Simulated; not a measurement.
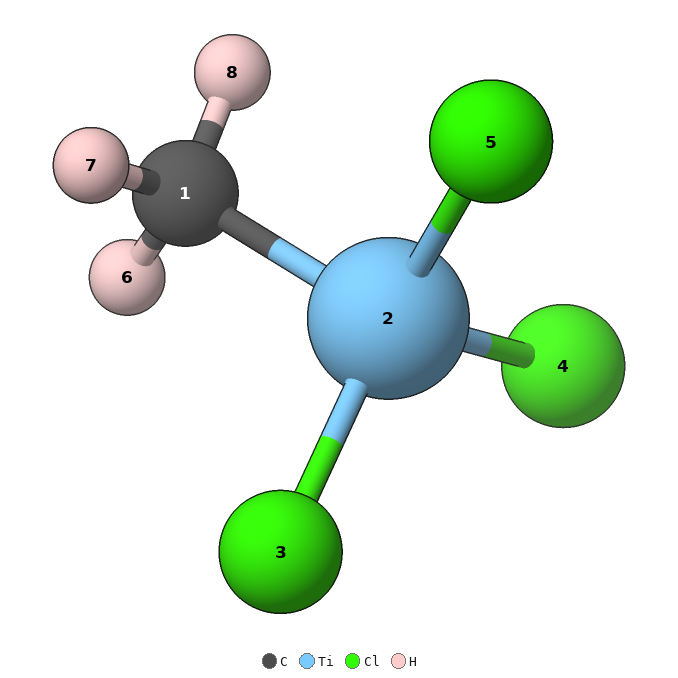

Atoms carry their numbers in the input. The species is neutral and a spin singlet. The computed structure is the end point of a PBE-D4/def2-SVP optimisation. No frequency run is at hand to confirm it as a minimum.

List the bonds and their lengths.

```csv
bond,length (Å)
C1–Ti2,2.034
C1–H6,1.110
C1–H7,1.110
C1–H8,1.110
Ti2–Cl3,2.183
Ti2–Cl4,2.183
Ti2–Cl5,2.183
```

Timing: the calculation behind this (8 atoms in its input) needed 8.5 s (wall time) on 4 threads of AMD EPYC 7R43. The host was shared with other jobs. The program was a development build.
